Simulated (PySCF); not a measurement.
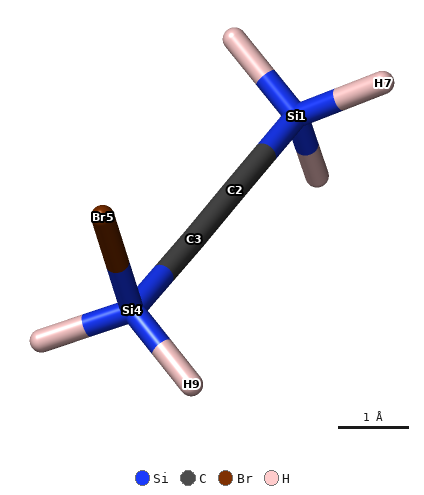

The input geometry (stick view, seen at a tilt; atoms are numbered from 1 in the order of the input).

**C$_{2}$H$_{5}$BrSi$_{2}$: spin–spin coupling calculation**

The run: spin–spin coupling calculation of C$_{2}$H$_{5}$BrSi$_{2}$, SMILES [SiH3]C#C[SiH2]Br. Method and program: PBE0/3-21G indirect spin-spin coupling, non-relativistic, gas phase (PySCF 2.14.0).

The geometry comes from this level: GFN2-xTB. It belongs to a series of runs on one base structure; here: PBE0/3-21G; grid level 1; guess vsap. Figures and captions count atoms from 1; the log counts them from 0 in places.

**Input**
```
{"job": {"kind": "j", "xc": "PBE0", "basis": "3-21G", "grid": 1, "scf": {"guess": "vsap"}}, "charge": 0, "multiplicity": 1}
Si     2.469016     0.242556     0.265917
C      0.647443     0.039865    -0.010669
C     -0.540548    -0.096614    -0.201194
Si    -2.355440    -0.288054    -0.442475
Br    -3.313667     0.256168     1.499819
H      2.713789     1.640597     0.622564
H      2.860637    -0.671271     1.339763
H      3.127218    -0.106846    -0.995741
H     -2.725315    -1.674980    -0.685694
H     -2.874250     0.663233    -1.414817
```

The first line tells a small driver script what to run in PySCF; the rest is the geometry in Å.

Machine: 1 CPU thread, shared host.

Launched with:
```bash
OMP_NUM_THREADS=1 python <driver script> task.json out
```

**Output**
```
final grid: 42880 points
cycle   1  E = -3215.5176616368  dE = -1.019e-01  |g| = 8.652e-01  |ddm| = 2.676e+00
cycle   2  E = -3215.4292845034  dE =  8.838e-02  |g| = 1.066e+00  |ddm| = 2.675e+00
cycle   3  E = -3215.7736382044  dE = -3.444e-01  |g| = 2.710e-01  |ddm| = 1.446e+00
cycle   4  E = -3215.7859421133  dE = -1.230e-02  |g| = 1.636e-01  |ddm| = 3.757e-01
cycle   5  E = -3215.7928767273  dE = -6.935e-03  |g| = 2.214e-02  |ddm| = 1.681e-01
cycle   6  E = -3215.7930406315  dE = -1.639e-04  |g| = 2.979e-03  |ddm| = 3.737e-02
cycle   7  E = -3215.7930433841  dE = -2.753e-06  |g| = 9.033e-04  |ddm| = 5.194e-03
cycle   8  E = -3215.7930436864  dE = -3.024e-07  |g| = 6.911e-05  |ddm| = 1.606e-03
cycle   9  E = -3215.7930436886  dE = -2.121e-09  |g| = 1.005e-05  |ddm| = 1.853e-04
cycle  10  E = -3215.7930436886  dE = -3.547e-11  |g| = 3.309e-06  |ddm| = 2.008e-05
converged SCF energy = -3215.7930436886

Indirect spin-spin couplings (Hz)
  i      j    bonds     total        FC       PSO       DSO        SD
  0 Si   1 C    1    -46.909   -47.521     1.260    -0.088    -0.560
  0 Si   2 C    2     -2.457    -2.137    -0.105     0.060    -0.275
  0 Si   3 Si   3      1.860     1.697     0.093    -0.015     0.085
  0 Si   5 H    1   -128.229  -128.721     0.891    -0.196    -0.203
  0 Si   6 H    1   -128.184  -128.676     0.891    -0.196    -0.203
  0 Si   7 H    1   -125.597  -126.076     0.865    -0.195    -0.190
  0 Si   8 H    4      0.841     0.803    -0.045     0.097    -0.014
  0 Si   9 H    4      0.843     0.805    -0.045     0.097    -0.014
  1 C    2 C    1     96.610    93.172     3.282     0.156         -
  1 C    3 Si   2     -4.214    -3.107    -0.697     0.042    -0.451
  1 C    5 H    2     -2.884    -2.774     0.006    -0.116         -
  1 C    6 H    2     -2.898    -2.789     0.005    -0.115         -
  1 C    7 H    2     -3.249    -3.154     0.008    -0.102         -
  1 C    8 H    3      3.833     3.881     0.187    -0.235         -
  1 C    9 H    3      3.828     3.876     0.186    -0.234         -
  2 C    3 Si   1    -54.889   -56.001     1.699    -0.141    -0.446
  2 C    5 H    3      4.056     4.135     0.148    -0.227         -
  2 C    6 H    3      4.051     4.130     0.147    -0.226         -
  2 C    7 H    3      4.086     4.164     0.143    -0.221         -
  2 C    8 H    2      3.175     3.286    -0.026    -0.086         -
  2 C    9 H    2      3.165     3.276    -0.026    -0.085         -
  3 Si   5 H    4      1.102     1.090    -0.047     0.071    -0.013
  3 Si   6 H    4      1.106     1.094    -0.047     0.071    -0.013
  3 Si   7 H    4      1.141     1.140    -0.048     0.062    -0.014
  3 Si   8 H    1   -148.685  -149.057     1.190    -0.471    -0.347
  3 Si   9 H    1   -148.660  -149.032     1.190    -0.471    -0.347
  5 H    6 H    2     -2.677    -0.683     0.239    -2.233         -
  5 H    7 H    2     -3.276    -1.328     0.235    -2.182         -
  5 H    8 H    5      0.620     1.187     0.139    -0.707         -
  5 H    9 H    5      0.422     0.659     0.066    -0.303         -
  6 H    7 H    2     -3.283    -1.335     0.235    -2.183         -
  6 H    8 H    5      0.426     0.663     0.066    -0.302         -
  6 H    9 H    5      0.624     1.192     0.139    -0.706         -
  8 H    9 H    2      5.686     7.389     0.246    -1.948         -
```

**Summary**

- outcome: converged
- total energy: −3215.793044 hartree
- HOMO: −8.01 eV
- LUMO: −0.90 eV
- dipole moment: 2.34 D
- wall time: 7.7 s
- peak memory: 0.59 GiB

**Notes**

Settings chosen away from the usual ones: PBE0/3-21G; grid level 1; guess vsap. Spin–orbit coupling is left out, which matters for the heavy atoms.

Hardware: one thread of Arm Neoverse V1. The machine was shared with other jobs.
